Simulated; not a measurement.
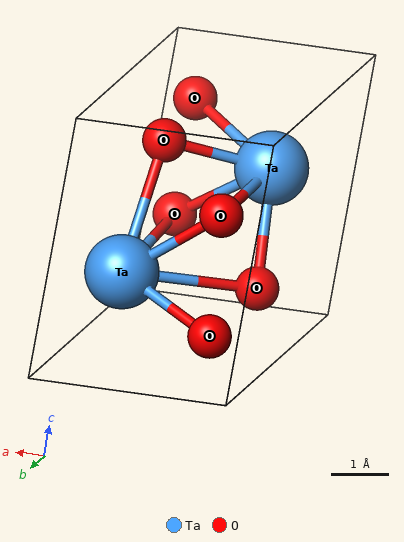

The starting structure (ball-and-stick view of the cell of the calculation, set on other vectors, seen at an oblique angle).

# Geometry relaxation of TaO3 (part 1 of 3)

The run: geometry relaxation of TaO3 (8 atoms in the cell). Method and program: DFT PBE, scalar-relativistic, plane waves, PAW.

The structure was made by swapping elements on the sites of another compound; it need not be a known phase. The run did not end well. It belongs to a series of runs on one base structure; here: Ni3Sn (D0_19) type (P6_3/mmc, No. 194); cell x1, atoms moved at random (sigma 0.1 Å) and cell strained at random (1.5 %), then relaxed without symmetry.

**The input**
```yaml
crystal:
  lattice:
    - [0.064500001, -0.000813608, 3.7964295925]
    - [4.7866960495, 0.0326778952, 0.0814988871]
    - [-2.3650481374, 3.9346529841, -0.0416397465]
  atoms:
    - { symbol: Ta, position: [0.2729049436, 0.3494931026, 0.6781924663] }
    - { symbol: Ta, position: [0.7449291586, 0.6543527532, 0.392979776] }
    - { symbol: O, position: [0.2217418355, 0.8221137097, 0.6359392169], spin: -0.37 }
    - { symbol: O, position: [0.6913002497, 0.1741621067, 0.8248033854], spin: -0.37 }
    - { symbol: O, position: [0.2795908956, 0.3689263489, 0.1669082457], spin: -0.37 }
    - { symbol: O, position: [0.7831812862, 0.1925744693, 0.3535496326], spin: -0.37 }
    - { symbol: O, position: [0.2307208941, 0.8044963677, 0.1435025003], spin: -0.37 }
    - { symbol: O, position: [0.7756307366, 0.633881142, 0.8041247768], spin: -0.37 }
basis:
  ecutwfc: 420
kpoints:
  mp_grid: { grid: [6, 6, 6] }
hamiltonian:
  xc: pbe
scf:
  occupations: { method: gaussian, width: 0.1 }
output:
  forces: true
  stress: true
  eigenvalues: true
  populations: true
magnetization:
  spin_polarized: true
relax:
  adjacent_minimum: "off"
  f_tol: 0.015
  max_steps: 120
  cell: { stress_tol: 0.15 }
```

Launched with:
```bash
dft run input.yaml --threads 1 --pin off --max-ram 2560MiB --backend cpu --events-out ev --progress --plain --runs-dir out
```

**Output**
```
Engine: dft, x86_64-unknown-linux-gnu
Pseudopotentials: kind: paw
Pseudopotential: Ta, paw, valence charge 13, recommended cutoff 420 eV (normal), Ta.paw
Pseudopotential: O, paw, valence charge 6, recommended cutoff 420 eV (normal), O.paw
Functional definition: PBE
  parameter kappa = 0.804
  parameter beta = 0.06672455060314922
  exchange = pbe_x(kappa = kappa, mu = beta*pi^2/3)
  correlation = pbe_c(beta = beta)
Crystal: 8 atoms, lattice volume = 71.775 Å³
Basis set: ecut = 420 eV, 1395 PW (Γ), exchange–correlation on 54×72×64 points (8 copies of the dense FFT grid, shifted against one another)
Bands: 41, of which v1, the nominal top of the filled ones, is band 31 counted from 1 (30 counted from 0)
Symmetry: 1 space group operations
Space group: P1 (ITA 1), of the structure as read, at distance tolerance 4.2e-5 Å
Magnetic group: BNS 1.1 (UNI 1), of the structure as read, at distance tolerance 4.2e-5 Å
k-points: 112 of 216 (time reversal used)
Non-local potential: Ta, projectors of the file, l = 0: 3, l = 1: 2, l = 2: 2, l = 3: 1
Non-local potential: O, projectors of the file, l = 0: 2, l = 1: 2, l = 2: 1
PAW form: soft (Blöchl's): semilocal exchange-correlation on the pseudo side does not see the compensation charge
PAW one-centre angular grid: Ta, 590 points (default); XC on 64 Gauss nodes
PAW one-centre angular grid: O, 110 points (default); XC on 64 Gauss nodes
Initial density: superposition of atomic densities (chi_scale 0.1, normalization cell, long waves kept (reshape's long-wave potential 0.01 eV rms))
Starting moments: Σ|m| = 2.22 μB on 6 of 8 sites
Initial wavefunctions: pseudopotential atomic-orbital guess
Functional: x = pbe(κ = 0.804, μ = 0.2195149727645171), c = pbe(β = 0.06672455060314922)
SCF iter   1: F=—  HF=-23258.780076 eV  |F-HF|=—  |Δ(HF+E_count)|=         —  Δρ=4.55e-2 (↑4.55e-2 ↓4.39e-2)  dr2=6.80e0  dr2_m=1.42e-1  M=-1.370 μB ∫|m|=1.672 μB  β_m=0.30  ethr=3.10e-3  ⟨swp⟩=6.3  Hψ=38991  notcnv=0
Mixer restart at iter 1: flushing history
preconditioner: auto → Kerker (q_TF=auto, 2.663 Å⁻¹)  [metal: Δε(μ)=0.003 eV  Ē_g=10.818 eV  σ=0.100 eV  W_gap=0.02  n_scr=22 (ndim 8)  ℏωp=29.7 eV  f_vac=0.000  D(μ)=4.03/eV (n_scr^D=40)]
spin=Collinear: Kerker preconditioning applied to the charge; magnetization (m = ρ↑ − ρ↓) channel mixes plain (no charge-response kernel on spin).
SCF iter   2: F=—  HF=-23258.472269 eV  |F-HF|=—  |Δ(HF+E_count)|=   3.08e-1  Δρ=2.78e-2 (↑2.78e-2 ↓2.30e-2)  dr2=1.86e0  dr2_m=1.01e-1  M=-1.501 μB ∫|m|=1.746 μB  β_m=0.43  ethr=3.10e-3  ⟨swp⟩=2.0  Hψ=12424  notcnv=0  defer=685
SCF iter   3: F=—  HF=-23261.946965 eV  |F-HF|=—  |Δ(HF+E_count)|=    3.47e0  Δρ=1.83e-2 (↑1.77e-2 ↓1.83e-2)  dr2=7.12e-1  dr2_m=5.19e-2  M=-1.689 μB ∫|m|=1.881 μB  β_m=0.71  ethr=3.00e-3  ⟨swp⟩=2.0  Hψ=10636  notcnv=0  defer=685
SCF iter   4: F=—  HF=-23263.860963 eV  |F-HF|=—  |Δ(HF+E_count)|=    1.91e0  Δρ=8.63e-3 (↑6.32e-3 ↓8.63e-3)  dr2=1.37e-1  dr2_m=1.20e-2  M=-1.872 μB ∫|m|=2.077 μB  β_m=0.86  ethr=1.15e-3  ⟨swp⟩=2.1  Hψ=16022  notcnv=0  defer=688
SCF iter   5: F=—  HF=-23263.943387 eV  |F-HF|=—  |Δ(HF+E_count)|=         —  Δρ=2.04e-3 (↑2.04e-3 ↓1.14e-3)  dr2=6.89e-3  dr2_m=5.85e-4  M=-1.966 μB ∫|m|=2.230 μB  β_m=0.86  ethr=2.21e-4  ⟨swp⟩=2.1  Hψ=16480  notcnv=0  defer=709
Mixer restart at iter 5: flushing history
SCF iter   6: F=—  HF=-23263.944371 eV  |F-HF|=—  |Δ(HF+E_count)|=   9.84e-4  Δρ=7.97e-4 (↑6.38e-4 ↓7.97e-4)  dr2=9.83e-4  dr2_m=1.25e-4  M=-1.967 μB ∫|m|=2.241 μB  β_m=0.92  ethr=1.11e-5  ⟨swp⟩=2.0  Hψ=14171  notcnv=0  defer=709
SCF iter   7: F=—  HF=-23263.944366 eV  |F-HF|=—  |Δ(HF+E_count)|=   5.30e-6  Δρ=3.19e-4 (↑3.19e-4 ↓2.00e-4)  dr2=1.59e-4  dr2_m=2.34e-5  M=-1.969 μB ∫|m|=2.248 μB  β_m=0.96  ethr=1.59e-6  ⟨swp⟩=2.0  Hψ=13797  notcnv=0  defer=709
SCF iter   8: F=—  HF=-23263.944360 eV  |F-HF|=—  |Δ(HF+E_count)|=   5.97e-6  Δρ=8.55e-5 (↑8.00e-5 ↓8.55e-5)  dr2=2.19e-5  dr2_m=7.05e-7  M=-1.970 μB ∫|m|=2.251 μB  β_m=0.98  ethr=2.57e-7  ⟨swp⟩=2.0  Hψ=13345  notcnv=0  defer=709
SCF iter   9: F=—  HF=-23263.944364 eV  |F-HF|=—  |Δ(HF+E_count)|=   4.38e-6  Δρ=3.83e-5 (↑3.29e-5 ↓3.83e-5)  dr2=4.83e-6  dr2_m=1.00e-7  M=-1.970 μB ∫|m|=2.251 μB  β_m=0.99  ethr=3.54e-8  ⟨swp⟩=2.0  Hψ=14074  notcnv=0  defer=709
SCF iter  10: F=—  HF=-23263.944365 eV  |F-HF|=—  |Δ(HF+E_count)|=   3.79e-7  Δρ=1.19e-5 (↑1.19e-5 ↓9.42e-6)  dr2=3.96e-7  dr2_m=2.87e-8  M=-1.970 μB ∫|m|=2.251 μB  β_m=1.00  ethr=7.80e-9  ⟨swp⟩=2.0  Hψ=13021  notcnv=0  defer=709
SCF iter  11: F=—  HF=-23263.944365 eV  |F-HF|=—  |Δ(HF+E_count)|=   5.64e-8  Δρ=1.10e-5 (↑1.10e-5 ↓6.10e-6)  dr2=1.87e-7  dr2_m=7.66e-9  M=-1.970 μB ∫|m|=2.251 μB  β_m=1.00  ethr=6.38e-10  ⟨swp⟩=2.0  Hψ=13919  notcnv=0  defer=709
SCF iter  12: F=-23263.944365 eV  HF=-23263.944365 eV  |F-HF|=1.03e-8  |Δ(HF+E_count)|=   2.01e-8  Δρ=2.11e-6 (↑2.11e-6 ↓2.05e-6)  dr2=1.40e-8  dr2_m=3.37e-10  M=-1.970 μB ∫|m|=2.251 μB  ethr=1.61e-10  ⟨swp⟩=10.2  Hψ=33875  notcnv=0
SCF 1 converged in 12 iterations: F = -23263.944365 eV  dr2 = 1.40e-8
  greatest PAW one-centre occupation: 0.999 electrons in one spin orbital (limit 2), on the Ta atom at site 1 (counted from 0), in its partial waves of l = 0
relax step   1: F+E_penalty+E_count = -23263.94436466 eV  Δ(F+E_penalty+E_count) = +0.000e0 eV  max|allowed force component| = 1.901e0 eV/Å  Δτ_max = 0.0000 Å  P = +7.701 GPa  Ω = 71.775 Å³  (12 SCF iters, dr2 threshold 1.00e-7 eV, accepted)
Crystal: 8 atoms, lattice volume = 73.298 Å³
Basis set: ecut = 420 eV, 1431 PW (Γ), exchange–correlation on 54×72×64 points (8 copies of the dense FFT grid, shifted against one another)
Initial density: handed on by an earlier stage of this run
Starting moments: Σ|m| = 2.22 μB on 6 of 8 sites; this step starts from the density that it was given
Initial wavefunctions: those handed on with the density
iter 1 solved again at ethr=1.86e-4 eV; its pass at ethr=3.10e-3 eV (dr2=1.15e-1 eV) is discarded
SCF iter   1: F=—  HF=-23264.652313 eV  |F-HF|=—  |Δ(HF+E_count)|=         —  Δρ=1.69e-2 (↑1.69e-2 ↓1.35e-2)  dr2=1.15e-1  dr2_m=1.06e-1  M=-1.940 μB ∫|m|=2.239 μB  β_m=0.30  ethr=1.86e-4  ⟨swp⟩=1.0  Hψ=54757  notcnv=0
preconditioner: auto → Kerker (q_TF=auto, 2.653 Å⁻¹)  [metal: Δε(μ)=0.002 eV  Ē_g=11.064 eV  σ=0.100 eV  W_gap=0.01  n_scr=22 (ndim 8)  ℏωp=29.4 eV  f_vac=0.002  D(μ)=1.89/eV (n_scr^D=8)]
spin=Collinear: Kerker preconditioning applied to the charge; magnetization (m = ρ↑ − ρ↓) channel mixes plain (no charge-response kernel on spin).
SCF iter   2: F=—  HF=-23264.704892 eV  |F-HF|=—  |Δ(HF+E_count)|=   5.26e-2  Δρ=1.27e-2 (↑1.27e-2 ↓9.97e-3)  dr2=7.20e-2  dr2_m=5.89e-2  M=-1.941 μB ∫|m|=2.237 μB  β_m=0.65  ethr=1.86e-4  ⟨swp⟩=1.0  Hψ=9184  notcnv=0
SCF iter   3: F=—  HF=-23264.758213 eV  |F-HF|=—  |Δ(HF+E_count)|=   5.33e-2  Δρ=1.54e-3 (↑1.54e-3 ↓1.51e-3)  dr2=4.14e-3  dr2_m=5.64e-4  M=-1.950 μB ∫|m|=2.234 μB  β_m=0.82  ethr=1.16e-4  ⟨swp⟩=2.0  Hψ=16614  notcnv=0  defer=1
SCF iter   4: F=—  HF=-23264.758249 eV  |F-HF|=—  |Δ(HF+E_count)|=   3.66e-5  Δρ=4.11e-4 (↑4.11e-4 ↓3.32e-4)  dr2=2.60e-4  dr2_m=2.45e-5  M=-1.956 μB ∫|m|=2.239 μB  β_m=0.90  ethr=6.67e-6  ⟨swp⟩=2.4  Hψ=14116  notcnv=0  defer=1
SCF iter   5: F=—  HF=-23264.758455 eV  |F-HF|=—  |Δ(HF+E_count)|=   2.06e-4  Δρ=2.65e-4 (↑2.65e-4 ↓1.25e-4)  dr2=6.14e-5  dr2_m=1.17e-5  M=-1.957 μB ∫|m|=2.241 μB  β_m=0.95  ethr=4.20e-7  ⟨swp⟩=2.0  Hψ=14139  notcnv=0  defer=1
SCF iter   6: F=—  HF=-23264.758469 eV  |F-HF|=—  |Δ(HF+E_count)|=   1.42e-5  Δρ=7.27e-5 (↑5.92e-5 ↓7.27e-5)  dr2=7.80e-6  dr2_m=4.42e-7  M=-1.957 μB ∫|m|=2.241 μB  β_m=0.95  ethr=9.91e-8  ⟨swp⟩=2.0  Hψ=14100  notcnv=0  defer=1
SCF iter   7: F=—  HF=-23264.758471 eV  |F-HF|=—  |Δ(HF+E_count)|=   1.91e-6  Δρ=2.19e-5 (↑2.19e-5 ↓1.62e-5)  dr2=1.25e-6  dr2_m=6.95e-8  M=-1.957 μB ∫|m|=2.241 μB  β_m=0.98  ethr=1.26e-8  ⟨swp⟩=2.0  Hψ=13768  notcnv=0  defer=1
SCF iter   8: F=-23264.758471 eV  HF=-23264.758471 eV  |F-HF|=2.40e-7  |Δ(HF+E_count)|=   5.42e-9  Δρ=1.44e-5 (↑1.44e-5 ↓8.51e-6)  dr2=3.46e-7  dr2_m=1.27e-8  M=-1.957 μB ∫|m|=2.241 μB  ethr=1.29e-9  ⟨swp⟩=3.9  Hψ=32279  notcnv=0
SCF 2 converged in 8 iterations: F = -23264.758471 eV  dr2 = 3.46e-7
relax step   2: F+E_penalty+E_count = -23264.75847069 eV  Δ(F+E_penalty+E_count) = -8.141e-1 eV  max|allowed force component| = 1.020e0 eV/Å  Δτ_max = 0.1307 Å  P = +0.230 GPa  Ω = 73.298 Å³  energy of the carried Pulay correction = -9.247e-3 eV  (8 SCF iters, dr2 threshold 8.00e-7 eV, accepted)
[... from here on the SCF iterations and repeated set-up lines of each step are left out, up to the last step ...]
SCF 3 converged in 14 iterations: F = -23265.592931 eV  dr2 = 1.18e-7
relax step   3: F+E_penalty+E_count = -23265.59293125 eV  Δ(F+E_penalty+E_count) = -8.345e-1 eV  max|allowed force component| = 1.231e0 eV/Å  Δτ_max = 0.1791 Å  P = +3.528 GPa  Ω = 73.674 Å³  energy of the carried Pulay correction = -1.150e-2 eV  (14 SCF iters, dr2 threshold 8.00e-7 eV, accepted)
SCF 4 converged in 8 iterations: F = -23266.474235 eV  dr2 = 1.87e-7
relax step   4: F+E_penalty+E_count = -23266.47423515 eV  Δ(F+E_penalty+E_count) = -8.813e-1 eV  max|allowed force component| = 1.388e0 eV/Å  Δτ_max = 0.1264 Å  P = +4.302 GPa  Ω = 74.971 Å³  energy of the carried Pulay correction = -1.918e-2 eV  (8 SCF iters, dr2 threshold 8.00e-7 eV, accepted)
SCF 5 converged in 8 iterations: F = -23267.215218 eV  dr2 = 1.50e-7
relax step   5: F+E_penalty+E_count = -23267.21521814 eV  Δ(F+E_penalty+E_count) = -7.410e-1 eV  max|allowed force component| = 1.024e0 eV/Å  Δτ_max = 0.1676 Å  P = +2.665 GPa  Ω = 76.716 Å³  energy of the carried Pulay correction = -2.931e-2 eV  (8 SCF iters, dr2 threshold 8.00e-7 eV, accepted)
SCF 6 converged in 9 iterations: F = -23267.631742 eV  dr2 = 1.08e-7
relax step   6: F+E_penalty+E_count = -23267.63174165 eV  Δ(F+E_penalty+E_count) = -4.165e-1 eV  max|allowed force component| = 5.679e-1 eV/Å  Δτ_max = 0.2000 Å  P = +1.443 GPa  Ω = 78.142 Å³  energy of the carried Pulay correction = -3.740e-2 eV  (9 SCF iters, dr2 threshold 8.00e-7 eV, accepted)
SCF 7 converged in 9 iterations: F = -23267.943388 eV  dr2 = 1.41e-7
relax step   7: F+E_penalty+E_count = -23267.94338833 eV  Δ(F+E_penalty+E_count) = -3.116e-1 eV  max|allowed force component| = 6.131e-1 eV/Å  Δτ_max = 0.1957 Å  P = +0.577 GPa  Ω = 79.384 Å³  energy of the carried Pulay correction = -4.433e-2 eV  (9 SCF iters, dr2 threshold 8.00e-7 eV, accepted)
SCF 8 converged in 9 iterations: F = -23268.229569 eV  dr2 = 4.92e-8
relax step   8: F+E_penalty+E_count = -23268.22956855 eV  Δ(F+E_penalty+E_count) = -2.862e-1 eV  max|allowed force component| = 6.867e-1 eV/Å  Δτ_max = 0.2000 Å  P = +0.560 GPa  Ω = 80.327 Å³  energy of the carried Pulay correction = -4.952e-2 eV  (9 SCF iters, dr2 threshold 8.00e-7 eV, accepted)
SCF 9 converged in 17 iterations: F = -23268.630938 eV  dr2 = 1.73e-8
relax step   9: F+E_penalty+E_count = -23268.63093765 eV  Δ(F+E_penalty+E_count) = -4.014e-1 eV  max|allowed force component| = 9.606e-1 eV/Å  Δτ_max = 0.1964 Å  P = +0.271 GPa  Ω = 81.367 Å³  energy of the carried Pulay correction = -5.516e-2 eV  (17 SCF iters, dr2 threshold 8.00e-7 eV, accepted)
SCF 10 converged in 11 iterations: F = -23269.015391 eV  dr2 = 1.97e-8
relax step  10: F+E_penalty+E_count = -23269.01539076 eV  Δ(F+E_penalty+E_count) = -3.845e-1 eV  max|allowed force component| = 2.240e0 eV/Å  Δτ_max = 0.1635 Å  P = +4.404 GPa  Ω = 83.165 Å³  energy of the carried Pulay correction = -6.475e-2 eV  (11 SCF iters, dr2 threshold 8.00e-7 eV, accepted)
SCF 11 converged in 9 iterations: F = -23269.582466 eV  dr2 = 3.78e-8
relax step  11: F+E_penalty+E_count = -23269.58246637 eV  Δ(F+E_penalty+E_count) = -5.671e-1 eV  max|allowed force component| = 1.780e0 eV/Å  Δτ_max = 0.1004 Å  P = -2.526 GPa  Ω = 86.299 Å³  energy of the carried Pulay correction = -8.094e-2 eV  (9 SCF iters, dr2 threshold 8.00e-7 eV, accepted)
SCF 12 converged in 8 iterations: F = -23269.281772 eV  dr2 = 5.04e-7
relax step  12: F+E_penalty+E_count = -23269.28177239 eV  Δ(F+E_penalty+E_count) = +3.007e-1 eV  max|allowed force component| = 5.268e0 eV/Å  Δτ_max = 0.1801 Å  P = +2.353 GPa  Ω = 88.552 Å³  energy of the carried Pulay correction = -9.219e-2 eV  (8 SCF iters, dr2 threshold 8.00e-7 eV, rejected (line search))
SCF 13 converged in 12 iterations: F = -23269.957029 eV  dr2 = 5.66e-11
relax step  13: F+E_penalty+E_count = -23269.95702892 eV  Δ(F+E_penalty+E_count) = -3.746e-1 eV  max|allowed force component| = 1.090e0 eV/Å  Δτ_max = 0.0924 Å  P = -2.631 GPa  Ω = 86.790 Å³  energy of the carried Pulay correction = -8.342e-2 eV  (12 SCF iters, accepted)
SCF 14 converged in 7 iterations: F = -23270.077832 eV  dr2 = 9.07e-8
relax step  14: F+E_penalty+E_count = -23270.07783231 eV  Δ(F+E_penalty+E_count) = -1.208e-1 eV  max|allowed force component| = 5.817e-1 eV/Å  Δτ_max = 0.0518 Å  P = -0.482 GPa  Ω = 87.509 Å³  energy of the carried Pulay correction = -8.702e-2 eV  (7 SCF iters, dr2 threshold 8.00e-7 eV, accepted)
SCF 15 converged in 7 iterations: F = -23270.172534 eV  dr2 = 1.72e-7
relax step  15: F+E_penalty+E_count = -23270.17253427 eV  Δ(F+E_penalty+E_count) = -9.470e-2 eV  max|allowed force component| = 6.580e-1 eV/Å  Δτ_max = 0.0765 Å  P = +0.332 GPa  Ω = 88.720 Å³  energy of the carried Pulay correction = -9.302e-2 eV  (7 SCF iters, dr2 threshold 8.00e-7 eV, accepted)
SCF 16 converged in 8 iterations: F = -23270.233843 eV  dr2 = 4.07e-8
relax step  16: F+E_penalty+E_count = -23270.23384256 eV  Δ(F+E_penalty+E_count) = -6.131e-2 eV  max|allowed force component| = 5.352e-1 eV/Å  Δτ_max = 0.0992 Å  P = +0.352 GPa  Ω = 90.497 Å³  energy of the carried Pulay correction = -1.017e-1 eV  (8 SCF iters, dr2 threshold 8.00e-7 eV, accepted)
SCF 17 converged in 6 iterations: F = -23270.255261 eV  dr2 = 2.80e-7
```

Run time: the PBE cell relaxation behind this (8 atoms in its input) was stopped at its time limit after 15 min of wall time on one thread of Intel Xeon 6975P-C (Granite Rapids), with a peak memory of 0.8 GiB. The host was shared, and the program was a development build.
